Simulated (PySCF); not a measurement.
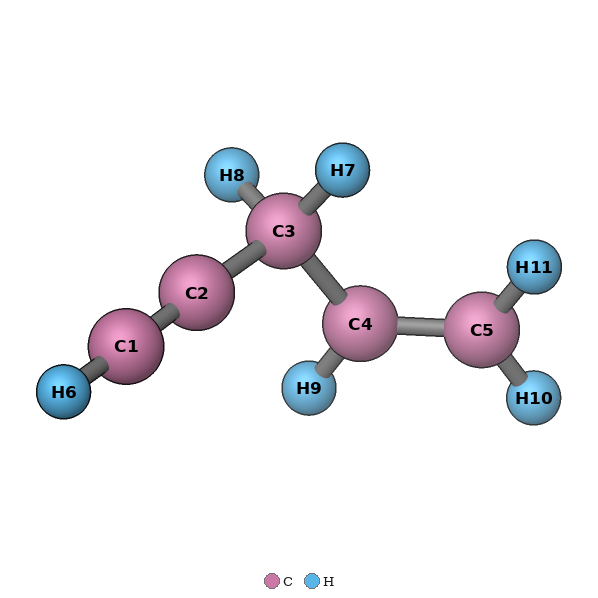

The computed structure is the end point of a GFN2-xTB optimisation. No frequency run is at hand to confirm it as a minimum. Properties computed with delta-SCF UKS SCAN, pcX-2 on the ionised atom, pcseg-1 elsewhere, spin-free X2C (PySCF 2.14.0).

Give the core-electron binding energies (to vacuum) of C1 1s, C2 1s, C3 1s, C4 1s, C5 1s.

```
atom  level  binding energy (eV)
  C1     1s                290.1
  C2     1s                290.6
  C3     1s                291.7
  C4     1s                290.7
  C5     1s                290.3
```

Time and hardware: the PySCF run behind this (11 atoms in its input) took 45 s (wall time) on one thread (processor not recorded).
